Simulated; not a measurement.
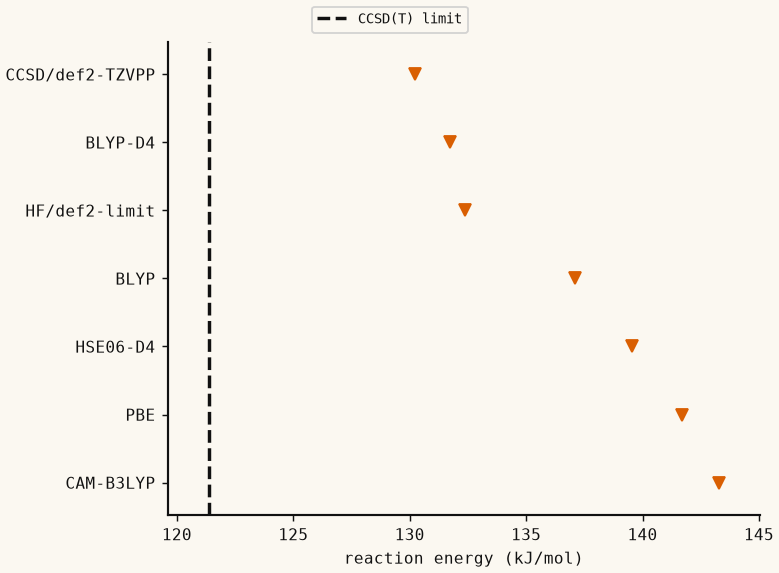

Electronic reaction energy of InNH₄ ([NH2][InH2]) + C₃H₉BO (BOC(C)C) → C₃H₁₀InNO (CC(C)[O][InH][NH2]) + BH₃ (B) (SMILES in brackets) at several levels (functionals in def2-TZVPP unless a basis is named), isolated molecules at PBE0-D4 triple-zeta geometries, minima by their frequencies, no zero-point or thermal terms. The line is frozen-core CCSD(T) at the basis limit (MP2 extrapolated from triple and quadruple zeta, plus CCSD(T) less MP2 in a smaller set). No dispersion term is added to BLYP, PBE and CAM-B3LYP. The distance of CCSD/def2-TZVPP to the limit includes basis error. Core potentials past Kr. The limit lies 7.5 kJ/mol from CCSD(T)/def2-TZVPP, so the line itself is uncertain by a part of that.

Q: What range do the values span, the line included?

A: From 121.4 kJ/mol (CCSD(T) limit) to 143.3 kJ/mol (CAM-B3LYP).

Q: Give the values.

A:
```tsv
level	kJ/mol	less CCSD(T) limit
CCSD/def2-TZVPP	130.2	8.8
BLYP-D4	131.7	10.3
HF/def2-limit	132.4	11.0
BLYP	137.1	15.7
HSE06-D4	139.6	18.2
PBE	141.7	20.3
CAM-B3LYP	143.3	21.9
CCSD(T) limit	121.4	0.0
```

Known limits of this run: outer-core shells are correlated without core-valence functions, which makes the correlated values less sure; spin-orbit coupling is left out, and with In it can shift these values; one conformer of each flexible molecule.
